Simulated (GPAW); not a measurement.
# HfTe2 (2H monolayer): G0W0 on several meshes in GPAW

Aim: the GW shift of HfTe2 (2H monolayer) against the k mesh.

Program: GPAW 26.7.0. Level of theory: LDA and many-body steps on it, plane waves. Results are calculated unless marked as measured.

## (1) Set-up

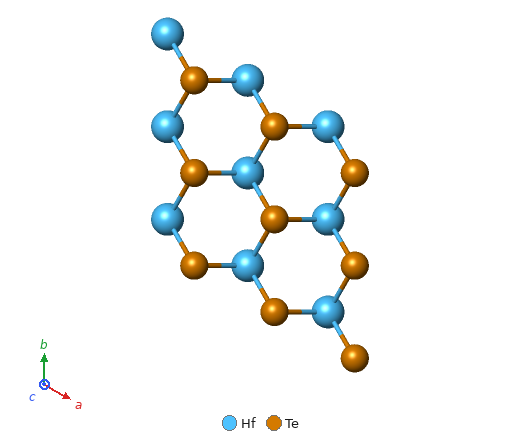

The starting structure, seen from above (hafnium blue, tellurium orange). 3×3×1 cells are drawn.

The cell holds 3 atoms: 1 Hf and 2 Te. Its edges and angles: a = 3.810 Å, b = 3.810 Å, c = 15.100 Å, α = 90.0°, β = 90.0°, γ = 120.0°. Vacuum lies along c.

As a file:

```xyz
3
Lattice="3.8101 0.0000 0.0000 -1.9051 3.2997 0.0000 0.0000 0.0000 15.1000" Properties=species:S:1:pos:R:3
Hf    0.0000    2.1998    7.5500
Te    1.9051    1.0999    9.3732
Te    1.9051    1.0999    5.7268
```

The structure was relaxed with LDA. The runs that relaxed it are not among those shown. Spin-orbit coupling is left out unless a step names it.

## (2) Empty states on the mesh, 9×9×1 mesh, 318 bands

This step: GPAW 26.7.0; DFT, LDA, plane waves, PAW.

The sums over transitions need many empty states on a uniform mesh; this step solves for them.

Contents of run.py:

```python
import json
import numpy as np
from gpaw.mpi import world
from gpaw import GPAW

calc = GPAW('gs.gpw').fixed_density(kpts={'size': (9, 9, 1), 'gamma': True},
    parallel={'domain': 1, 'band': 1},
    txt='nscf.txt')
calc.diagonalize_full_hamiltonian(nbands=318)
calc.write('full.gpw', mode='all')
res = {}
kpts = calc.get_ibz_k_points()
res['kpts'] = kpts
res['eigenvalues'] = [calc.get_eigenvalues(kpt=k) for k in range(len(kpts))]
res['n_electrons'] = calc.get_number_of_electrons()

if world.rank == 0:
    with open('result.json', 'w') as f:
        json.dump(res, f, default=lambda x: x.tolist())
```

The run is started by

```bash
$ mpirun -n 4 gpaw python run.py
```

Numbers of over 12 decimals in the logs are rounded to 6 here.

Output:

```text
Diagonalizing LCAO Hamiltonian
Converting LCAO to pw mode
convergence criteria:
- Maximum integral of absolute [eigenst]ate change: 4e-08 eV^2 / valence electron
maximum number of iterations: 100

SCF iterations
|iter     |     time |      energy | eigst |  dens |
|iter:   1|  |             | +0.51 |       |
|iter:   2|  |             | -0.72 |       |
|iter:   3|  |             | -1.67 |       |
[...]
|iter:  11|  |             | -6.50 |       |
|iter:  12|  |             | -7.03 |       |
|iter:  13|  |             | -7.44c|       |
SCF steps: 13
  __  _  _
 | _ |_)|_||  |
 |__||  | ||/\| - 26.7.0

Input parameters:
  mode=PW(ecut=450.000000),
  convergence={'density': 1e-06, 'bands': -3},
  gpts=array([20, 20, 75]),
  kpts=MonkhorstPack(size=(9, 9, 1), gamma=True),
  maxiter=100,
  nbands=19,
  occupations=Occupations(name='fermi-dirac', width=0.001, fixmagmom=False),
  parallel={'domain': 1, 'band': 1},
  xc=XC(name='LDA')
Matrix size: 4153x4153
# Writing to full.gpw (mode='all')
  [... matrices ...]

timing:  # [seconds]
  Total: 202.334  # ━━━━━━━━━━━━━━━━━━━━━━━━━━━━━━━━━━━━━━━━━━━━━━━━━━━━━━━━━
```

The job ended after 3.5 min (4 MPI ranks of Arm Neoverse V1, shared host; peak memory 6.3 GiB; 14 min of CPU time).

Numbers from this step:

```yaml
gap: 0.1559 eV
k_of_the_valence_top: 0, 0, 0
k_of_the_conduction_bottom: 0.4444, 0, 0
least_direct_gap: 0.5455 eV
k_points_computed: 12
lowest_point_of_the_top_converged_band_above_the_valence_top: 76.9463 eV
```

On this mesh the gap is 0.156 eV.

## (3) 9×9×1

G0W0 replaces the xc potential by the self-energy, built once from these orbitals. Only a window of levels is corrected, while the sums run over the empty bands that the input names.

This step: G0W0 on LDA, plane waves, PAW.

Contents of run.py:

```python
import json
import numpy as np
from gpaw.mpi import world
from gpaw.response.g0w0 import G0W0

gw = G0W0('full.gpw',
    filename='gw',
    kpts=[0, 9],
    bands=(10, 14),
    ecut=48,
    nbands=143,
    truncation='2D',
    integrate_gamma='sphere',
    q0_correction=True,
    frequencies={'type': 'nonlinear', 'domega0': 0.15, 'omega2': 15.0},
    eta=0.1,
    nblocksmax=True)
gw.calculate()
res = {mode: {k: v for k, v in r.items() if k != 'sigma_eskwn'}
       for mode, r in gw.all_results.items()}

if world.rank == 0:
    with open('result.json', 'w') as f:
        json.dump(res, f, default=lambda x: x.tolist())
```

The run is started by

```bash
$ mpirun -n 4 gpaw python run.py
```

Output:

```text
Using integrator: PointIntegrator
NonLinearFrequencyDescriptor(from 0.000 to 108.481 eV, 182 points)
Nonperiodic BCs:  [False False  True]
Using integrator: PointIntegrator
NonLinearFrequencyDescriptor(from 0.000 to 108.481 eV, 182 points)
Nonperiodic BCs:  [False False  True]
Applying analytical 2D correction to W:
    Evaluating Gamma point contribution to W on a 17x17x1 grid
  ___  _ _ _
 |   || | | |
 | | || | | |
 |__ ||_____|
 |___|

BZ k-points: Symmetries present (total): 12

  [... matrices ...]
81 k-points: 9 x 9 x 1 Monkhorst-Pack grid
12 k-points in the irreducible part of the Brillouin zone
       k-points in crystal coordinates                weights
   0:     0.00000000    0.00000000    0.00000000          1/81
   1:     0.11111111    0.00000000    0.00000000          6/81
   2:     0.22222222   -0.11111111    0.00000000          6/81
   3:     0.22222222    0.00000000    0.00000000          6/81
   4:     0.33333333   -0.11111111    0.00000000         12/81
   5:     0.33333333    0.00000000    0.00000000          6/81
   6:     0.33333333    0.33333333    0.00000000          2/81
   7:     0.44444444   -0.22222222    0.00000000          6/81
   8:     0.44444444   -0.11111111    0.00000000         12/81
   9:     0.44444444    0.00000000    0.00000000          6/81
          ...
  11:     0.44444444    0.44444444    0.00000000          6/81

Distributing spins, k-points and bands (1 x 2 x 4) over 1 process
Number of blocks: 4

Quasi particle states:
k-points (IBZ indices): [0, 9]
Band range: (10, 14)
  [... matrices ...]
Computational parameters:
Plane wave cut-off: 48 eV
Number of bands: 143
Coulomb cutoff: 2D
Broadening: 0.1 eV

fxc modes: GW
Kernel: RPA
Using full-frequency real axis integration
Summing all q:

Calculating screened Coulomb potential
2D Coulomb truncation
NonLinearFrequencyDescriptor(from 0.000 to 108.481 eV, 182 points)
Removing empty qpoint cache files...

Calculating chi0 body with:
    Ground state adapter containing:
    Number of spins: 1
    Number of kpoints: 81
    Number of irreducible kpoints: 12
    Number of completely occupied states: 12
    Number of partially occupied states: 12
    Occupied states memory: 5.4931640625 M / cpu

    Linear response parametrization:
    q_c: [0.0, 0.0, 0.0]
    Number of frequency points: 182
    Planewave cutoff: 48.0
    Number of bands: 143
    Number of planewaves: 149
    Broadening (eta): 0.1
    comm.size: 4
    kncomm.size: 1
    blockcomm.size: 4

    Memory estimate of potentially large arrays:
        chi0_wGG: 15.413597 M / cpu
Integrating chi0 body.

Symmetries of q_c:
    Direct symmetries (Uq -> q): 12
    Indirect symmetries (TUq -> q): 12
In total 24 allowed symmetries.

  [... matrices ...]
12 groups of equivalent kpoints. 85.185185% reduction.

Integral kind: spectral function
Integrating chi0 head and wings.

Symmetries of q_c:
    Direct symmetries (Uq -> q): 12
    Indirect symmetries (TUq -> q): 12
In total 24 allowed symmetries.

  [... matrices ...]
12 groups of equivalent kpoints. 85.185185% reduction.

Integral kind: spectral function wings

Calculating chi0 body with:
    Ground state adapter containing:
    Number of spins: 1
    Number of kpoints: 81
    Number of irreducible kpoints: 12
    Number of completely occupied states: 12
    Number of partially occupied states: 12
[... the further q-points ...]

Results:
f:      Occupation numbers
eps:     KS-eigenvalues [eV]
vxc:     KS vxc [eV]
exx:     Exact exchange [eV]
sigma:   Self-energies [eV]
dsigma:  Self-energy derivatives
Z:       Renormalization factors
qp:      QP-energies [eV]

k-point 0 (0): (0.000, 0.000, 0.000)                GW
band       f     eps     vxc     exx   sigma  dsigma       Z      qp
                                                                   GW
  10   1.000  -0.207 -16.022 -16.805   1.203  -0.506   0.664   0.072
  11   1.000  -0.207 -16.022 -16.805   1.203  -0.506   0.664   0.072
  12   0.000   1.073 -14.415  -9.268  -3.919  -0.700   0.588   1.796
  13   0.000   3.271 -16.175 -11.579  -3.200  -0.570   0.637   4.160

k-point 1 (9): (0.444, 0.000, 0.000)                GW
band       f     eps     vxc     exx   sigma  dsigma       Z      qp
                                                                   GW
  10   1.000  -0.933 -14.276 -16.063   1.826  -0.569   0.638  -0.909
  11   1.000  -0.597 -14.739 -15.877   1.325  -0.504   0.665  -0.472
  12   0.000  -0.051 -13.224  -9.248  -3.025  -0.545   0.647   0.564
  13   0.000   3.063 -17.844 -11.492  -4.711  -0.695   0.590   4.032
```

Elapsed: 2.9 min, on 4 MPI ranks; peak memory 2.1 GiB; 11 min of CPU time.

Numbers from this step:

```yaml
g0w0_gap_on_the_points_computed: 0.4922 eV
least_direct_g0w0_gap_on_the_computed_points: 1.036 eV
z_at_the_valence_top: 0.6639
z_at_the_conduction_bottom: 0.6472
starting_gap_on_the_mesh: 0.1559 eV
k_of_the_valence_top: 0, 0, 0
k_of_the_conduction_bottom: 0.4444, 0, 0
```

The gap on the mesh goes from 0.16 eV to 0.49 eV, a correction of +0.34 eV.

## (4) Empty states on the mesh, 6×6×1 mesh, 153 bands

This step: DFT, LDA, plane waves, PAW.

Contents of run.py:

```python
import json
import numpy as np
from gpaw.mpi import world
from gpaw import GPAW

calc = GPAW('gs.gpw').fixed_density(kpts={'size': (6, 6, 1), 'gamma': True},
    nbands=178,
    convergence={'bands': 153},
    txt='nscf.txt')
calc.write('full.gpw', mode='all')
res = {}
kpts = calc.get_ibz_k_points()
res['kpts'] = kpts
res['eigenvalues'] = [calc.get_eigenvalues(kpt=k) for k in range(len(kpts))]
res['n_electrons'] = calc.get_number_of_electrons()

if world.rank == 0:
    with open('result.json', 'w') as f:
        json.dump(res, f, default=lambda x: x.tolist())
```

The run is started by

```bash
$ mpirun -n 4 gpaw python run.py
```

Output:

```text
Diagonalizing LCAO Hamiltonian
Converting LCAO to pw mode
convergence criteria:
- Maximum integral of absolute [eigenst]ate change: 4e-08 eV^2 / valence electron
maximum number of iterations: 100

SCF iterations
|iter     |     time |      energy | eigst |  dens |
|iter:   1|  |             | +4.19 |       |
|iter:   2|  |             | +2.97 |       |
|iter:   3|  |             | +1.87 |       |
[...]
|iter:  14|  |             | -6.97 |       |
|iter:  15|  |             | -7.26 |       |
|iter:  16|  |             | -7.75c|       |
SCF steps: 16
  __  _  _
 | _ |_)|_||  |
 |__||  | ||/\| - 26.7.0

Input parameters:
  mode=PW(ecut=450.000000),
  convergence={'bands': 153},
  gpts=array([20, 20, 75]),
  kpts=MonkhorstPack(size=(6, 6, 1), gamma=True),
  maxiter=100,
  nbands=178,
  occupations=Occupations(name='fermi-dirac', width=0.001, fixmagmom=False),
  parallel={},
  xc=XC(name='LDA')
# Writing to full.gpw (mode='all')
  [... matrices ...]

timing:  # [seconds]
  Total: 0.048  # ━━━━━━━━━━━━━━━━━━━━━━━━━━━━━━━━━━━━━━━━━━━━━━━━━━━━━━━━━━━
```

Wall time 49 s (4 MPI ranks); peak memory 0.99 GiB; 3.2 min of CPU time.

This step gave:

```
gap                                                           : 0.1738 eV
k of the valence top                                          : 0, 0, 0
k of the conduction bottom                                    : 0.5, 0.5, 0
least direct gap                                              : 0.5528 eV
k points computed                                             : 7
lowest point of the top converged band, above the valence top : 45.07 eV
```

On this mesh the gap is 0.174 eV.

## (5) 6×6×1

This step: G0W0 on LDA, plane waves, PAW.

Contents of run.py:

```python
import json
import numpy as np
from gpaw.mpi import world
from gpaw.response.g0w0 import G0W0

gw = G0W0('full.gpw',
    filename='gw',
    kpts=[0, 6],
    bands=(10, 14),
    ecut=48,
    nbands=143,
    truncation='2D',
    integrate_gamma='sphere',
    q0_correction=True,
    frequencies={'type': 'nonlinear', 'domega0': 0.15, 'omega2': 15.0},
    eta=0.1,
    nblocksmax=True)
gw.calculate()
res = {mode: {k: v for k, v in r.items() if k != 'sigma_eskwn'}
       for mode, r in gw.all_results.items()}

if world.rank == 0:
    with open('result.json', 'w') as f:
        json.dump(res, f, default=lambda x: x.tolist())
```

The run is started by

```bash
$ mpirun -n 4 gpaw python run.py
```

Output:

```text
Using integrator: PointIntegrator
NonLinearFrequencyDescriptor(from 0.000 to 108.481 eV, 182 points)
Nonperiodic BCs:  [False False  True]
Using integrator: PointIntegrator
NonLinearFrequencyDescriptor(from 0.000 to 108.481 eV, 182 points)
Nonperiodic BCs:  [False False  True]
Applying analytical 2D correction to W:
    Evaluating Gamma point contribution to W on a 25x25x1 grid
  ___  _ _ _
 |   || | | |
 | | || | | |
 |__ ||_____|
 |___|

BZ k-points: Symmetries present (total): 12

  [... matrices ...]
36 k-points: 6 x 6 x 1 Monkhorst-Pack grid + [1/12,1/12,0.000000]
7 k-points in the irreducible part of the Brillouin zone
       k-points in crystal coordinates                weights
   0:     0.00000000    0.00000000    0.00000000          1/36
   1:     0.16666667    0.00000000    0.00000000          6/36
   2:     0.33333333   -0.16666667    0.00000000          6/36
   3:     0.33333333    0.00000000    0.00000000          6/36
   4:     0.33333333    0.33333333    0.00000000          2/36
   5:     0.50000000    0.33333333    0.00000000         12/36
   6:     0.50000000    0.50000000    0.00000000          3/36

Distributing spins, k-points and bands (1 x 2 x 4) over 1 process
Number of blocks: 4

Quasi particle states:
k-points (IBZ indices): [0, 6]
Band range: (10, 14)
  [... matrices ...]
Computational parameters:
Plane wave cut-off: 48 eV
Number of bands: 143
Coulomb cutoff: 2D
Broadening: 0.1 eV

fxc modes: GW
Kernel: RPA
Using full-frequency real axis integration
Summing all q:

Calculating screened Coulomb potential
2D Coulomb truncation
NonLinearFrequencyDescriptor(from 0.000 to 108.481 eV, 182 points)
Removing empty qpoint cache files...

Calculating chi0 body with:
    Ground state adapter containing:
    Number of spins: 1
    Number of kpoints: 36
[...]
q_c: [1.3877787807814457e-17, 1.3877787807814457e-17, 0.0]
    Number of frequency points: 182
    Planewave cutoff: 48.0
    Number of bands: 143
    Number of planewaves: 149
    Broadening (eta): 0.1
    comm.size: 4
    kncomm.size: 1
    blockcomm.size: 4

    Memory estimate of potentially large arrays:
        chi0_wGG: 15.413597 M / cpu
Integrating chi0 body.

Symmetries of q_c:
    Direct symmetries (Uq -> q): 12
    Indirect symmetries (TUq -> q): 12
In total 24 allowed symmetries.

  [... matrices ...]
7 groups of equivalent kpoints. 80.555556% reduction.

Integral kind: spectral function
Integrating chi0 head and wings.

Symmetries of q_c:
    Direct symmetries (Uq -> q): 12
    Indirect symmetries (TUq -> q): 12
In total 24 allowed symmetries.

  [... matrices ...]
7 groups of equivalent kpoints. 80.555556% reduction.

Integral kind: spectral function wings

Calculating chi0 body with:
    Ground state adapter containing:
    Number of spins: 1
    Number of kpoints: 36
    Number of irreducible kpoints: 7
    Number of completely occupied states: 12
    Number of partially occupied states: 12
[... the further q-points ...]

Results:
f:      Occupation numbers
eps:     KS-eigenvalues [eV]
vxc:     KS vxc [eV]
exx:     Exact exchange [eV]
sigma:   Self-energies [eV]
dsigma:  Self-energy derivatives
Z:       Renormalization factors
qp:      QP-energies [eV]

k-point 0 (0): (0.000, 0.000, 0.000)                GW
band       f     eps     vxc     exx   sigma  dsigma       Z      qp
                                                                   GW
  10   1.000  -0.207 -16.022 -16.816   1.232  -0.517   0.659   0.082
  11   1.000  -0.207 -16.022 -16.816   1.232  -0.517   0.659   0.081
  12   0.000   1.073 -14.415  -9.236  -3.937  -0.701   0.588   1.804
[...]
k-point 1 (6): (0.500, 0.500, 0.000)                GW
band       f     eps     vxc     exx   sigma  dsigma       Z      qp
                                                                   GW
[...]
12   0.000  -0.034 -13.156  -9.125  -3.106  -0.558   0.642   0.560
  13   0.000   3.094 -18.003 -11.580  -4.782  -0.693   0.591   4.064
```

Run time: 54 s. Hardware: 4 MPI ranks; peak memory 1.5 GiB.

This step gave:

```yaml
g0w0_gap_on_the_points_computed: 0.4789 eV
least_direct_g0w0_gap_on_the_computed_points: 1.023 eV
z_at_the_valence_top: 0.6593
z_at_the_conduction_bottom: 0.6418
starting_gap_on_the_mesh: 0.1738 eV
k_of_the_valence_top: 0, 0, 0
k_of_the_conduction_bottom: 0.5, 0.5, 0
```

Against G0W0 in GPAW (9×9×1 mesh, 143 bands, screening to 48 eV, full frequency, Hilbert transform), the gap moves by −0.013 eV.

## (6) Side by side

Times are wall times on 4 MPI ranks of Arm Neoverse V1, shared host, good to a factor of about two.

```tsv
run	mesh	bands	screening cutoff (eV)	DFT gap (eV)	gap on the mesh (eV)	direct (eV)	time
9×9×1	9×9×1	143	48	0.156	0.492	1.036	2.9 min
6×6×1	6×6×1	143	48	0.174	0.479	1.023	54 s
```

## (7) Results

* 9×9×1: 0.492 eV
* 6×6×1: 0.479 eV
* known limits: not at the basis limit; model gap, bands may invert with spin-orbit coupling; no spin-orbit coupling

6×6×1: −0.013 eV against 9×9×1, +0.018 eV of it in the start. Bands and cutoff are finite, so the gap is not at the basis limit. The miss can reach some tenths of an eV and take either sign; the mesh is an error of its own. These stock PAW sets were not made for GW; the filled d or f shell of Hf and Te lies in the frozen core, which bears on start and correction. In the G0W0 runs levels were corrected at 2 k points alone, so a gap called «on the mesh» is the least over those, and an edge elsewhere would be missed. With atoms this heavy and so narrow a gap, spin-orbit coupling can invert the bands. These scalar-relativistic gaps are then model values, not to be set against experiment, and a spin-orbit change taken from DFT can't simply be added.

[Paths, hosts, dates, memory and timing lines, banners, echoed tables and standing remarks are left out of the program output.]

[Logs are printed without paths, hosts, clocks, repeated set-up lines and the standing remarks that a program may print on its own settings, such as how far it seeks lower states.]

[Runs of the session that timed out or met a known fault of the program may be left out.]

[Hosts, paths, dates, database ids (printed as entryN), source tags and the programs' standing remarks are cut or masked in the printed files.]
